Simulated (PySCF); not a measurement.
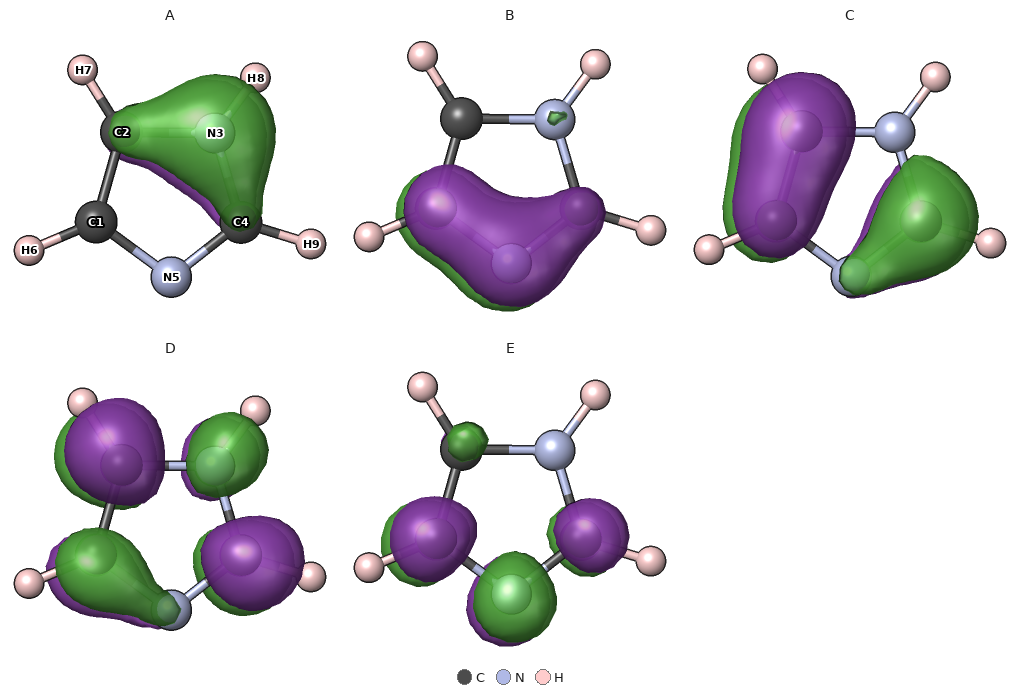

Figure. C₃H₄N₂, SMILES `c1c[nH]cn1`. Natural orbitals of the π active space, CASSCF(6,5), triplet state at the geometry of the singlet, in order of falling occupation.

Method: 6-31G* basis; geometry: GFN2-xTB; program: PySCF. No frequency check shows the geometry to be a minimum.

The calculation's input:

```python
import numpy as np
from pyscf import gto, scf, dft, mcscf, mrpt
from pyscf.mcscf import avas

def solve(mol, dm0=None, hcore=None):
    mf = scf.ROHF(mol) if mol.spin else scf.RHF(mol)
    mf = mf.density_fit(auxbasis='def2-universal-jkfit')
    mf.conv_tol, mf.max_cycle = 1e-8, 80
    if hcore is not None:
        mf.get_hcore = lambda *args: hcore
    mf.kernel(dm0)
    if not mf.converged:
        mf = mf.newton().run(mf.mo_coeff, mf.mo_occ, max_cycle=30)
    assert mf.converged, 'SCF not converged'
    return mf

mol = gto.M(atom='''
C      1.15910     0.12079     0.00000
C      0.45674    -1.04883     0.00000
N     -0.86110    -0.68664     0.00000
C     -0.89126     0.66809     0.00000
N      0.30579     1.17808     0.00000
H      2.21971     0.27022     0.00000
H      0.76993    -2.07229     0.00000
H     -1.64914    -1.31300     0.00000
H     -1.80082     1.23467     0.00000
''', basis='6-31g*', charge=0, spin=0, verbose=4)
mf = solve(mol)
ncas, nel, orbs = avas.avas(mf, ['C 2pz', 'N 2pz'], threshold=0.5, openshell_option=3)
print('active space', nel, ncas)
assert 2 <= ncas <= 10, 'active space too large or empty'
mc = mcscf.CASSCF(mf, ncas, nel)
mc.natorb, mc.max_cycle_macro = True, 60
mc.fix_spin_(ss=mol.spin / 2 * (mol.spin / 2 + 1))
mc.kernel(orbs)
occ = mc.mo_occ[mc.ncore:mc.ncore + ncas]
print('natural occupations', occ.round(4))
e2 = mrpt.NEVPT(mc).kernel()
out = dict(c=mc.mo_coeff[:, mc.ncore:mc.ncore + ncas], occ=occ, e=mc.e_tot, e2=e2, ehf=mf.e_tot, ok=mc.converged, nel=nel, w0=abs(mc.ci).max() ** 2, dm=mc.make_rdm1())
# the other spin state at the same geometry
other = mol.copy().set(spin=2).build()
mo = scf.ROHF(other).density_fit(auxbasis='def2-universal-jkfit').run()
na = (nel + other.spin) // 2
m2 = mcscf.CASSCF(mo, ncas, (na, nel - na))
m2.natorb = True
m2.fix_spin_(ss=other.spin / 2 * (other.spin / 2 + 1))
m2.kernel(mc.mo_coeff)
e2o = mrpt.NEVPT(m2).kernel()
print('other state above this one / eV: CASSCF', (m2.e_tot - mc.e_tot) * 27.211386, 'NEVPT2', (m2.e_tot + e2o - mc.e_tot - e2) * 27.211386)
np.savez('result.npz', eo=m2.e_tot, e2o=e2o, oko=m2.converged, occo=m2.mo_occ[mc.ncore:mc.ncore + ncas], co=m2.mo_coeff[:, mc.ncore:mc.ncore + ncas], **out)
```

Command:

```sh
OMP_NUM_THREADS=1 python input.py
```

The run took 17 s on 1 thread of Arm Neoverse V1 (shared host), peak memory 0.2 GiB.

Question: What are the natural occupation numbers?

Answer: A 2.00, B 1.87, C 1.05, D 0.95, E 0.13.

Question: Where does the lowest triplet lie relative to the singlet, at this geometry and within this active space?

Answer: 5.19 eV above it by strongly contracted NEVPT2 (+4.66 eV by CASSCF); a small basis tends to put such gaps a few tenths of an eV too high. This is a vertical energy for π states alone; a state that uses lone pairs or σ orbitals may lie lower.
